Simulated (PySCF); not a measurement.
Input

```
{"job": {"kind": "epr", "basis": "pcH-1"}, "charge": 0, "multiplicity": 2}
F     -1.546718    -0.589005    -1.604314
C     -1.297682    -0.639473    -0.241149
C      0.002745    -0.004437     0.078856
C      1.135385    -0.555674     0.619853
N      2.182827     0.253713     0.754359
S      1.817652     1.750976     0.223982
N      0.185828     1.360549    -0.149920
H     -1.292617    -1.694639     0.042785
H     -2.138230    -0.117559     0.233014
H      1.239468    -1.578103     0.935385
H     -0.283233     1.816324    -0.918817
```

Launched as:

```sh
OMP_NUM_THREADS=1 python probes_run.py task.json out
```

Geometry: GFN2-xTB.

Theory: UKS B3LYP, pcH-1 on C F H N S, non-relativistic, mean-field spin-orbit, GIAO (PySCF 2.14.0, density-fitted response routines).

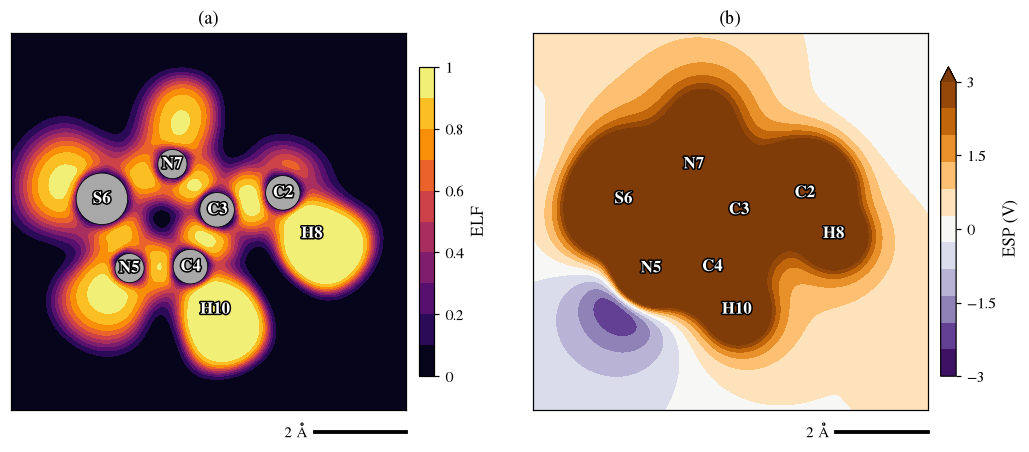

C$_{3}$H$_{4}$FN$_{2}$S (doublet). (a) electron localisation function; (b) electrostatic potential on the plane of atoms C2, C3 and N7. Grey discs cover the atomic cores in the ELF map.

### Describe what can be read from this map.

- The section cuts through C, N, S and H sites.
- C–N (1.33 Å): the ELF peaks at about 0.90 between the atoms, as expected for a covalent bond.
- C–C (1.37 Å): the ELF peaks at about 0.95 between the atoms; localised, covalent bonding.
- S–N (1.63 Å): the ELF peaks at about 0.85 between the atoms, as expected for a covalent bond.
- C–N (1.40 Å): the ELF peaks at about 0.90 between the atoms: localised, covalent bonding.
- C–C (1.48 Å): the ELF peaks at about 0.95 between the atoms, as expected for localised, covalent bonding.
- The ELF also peaks beside N5 and S6, away from the bonds: non-bonding electrons, paired or unpaired.
- Outside the dense part of the molecule the potential is most negative (−2.4 V) near N5.

Timing: the PySCF run behind this (11 atoms in its input) needed 57 s of wall time on one thread of Arm Neoverse V2, with a peak memory of 0.87 GiB. The host was shared with other jobs, which can slow a run.
